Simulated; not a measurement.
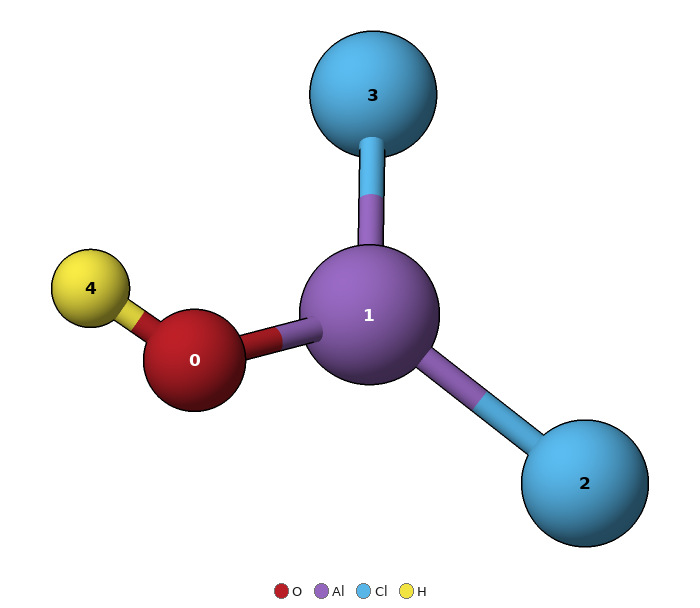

The picture shows the input geometry. Atoms are numbered from 0, in the order of the input.

Input file:

```yaml
crystal:
  periodic: [false, false, false]
  atoms:
    - {symbol: O, position_ang: [0.297049, 1.253461, 0.248904]}
    - {symbol: Al, position_ang: [0.045940, -0.395273, 0.072027]}
    - {symbol: Cl, position_ang: [0.979116, -1.685175, 1.395353]}
    - {symbol: Cl, position_ang: [-1.172054, -1.154186, -1.433156]}
    - {symbol: H, position_ang: [-0.100150, 1.907474, -0.324527]}
basis:
  gaussian: {orbitals: def2-SVP}
hamiltonian: {xc: {name: r2SCAN}}
correlation: {method: rpa}
md: {timestep: 0.5 fs, n_steps: 20, ensemble: nve, temperature: 1000, initial_velocities: maxwell_boltzmann, seed: 826}
```

It was started with:

```sh
dft run in.yaml --threads 4 --pin off --events-out ev --progress --plain --max-ram 10444MiB
```

What the program printed:

```
Error: forces are implemented only for Hartree–Fock and Kohn–Sham states of molecules, for MP2, coupled cluster and FCI on these and for active spaces without a correction or with SC-NEVPT2: ask for no forces
```

The input was rejected before any iteration.

The calculation behind this (5 atoms in its input) lasted 0.05 s of wall time on 4 threads of Arm Neoverse V1. The host was shared with other jobs. The program was a development build.
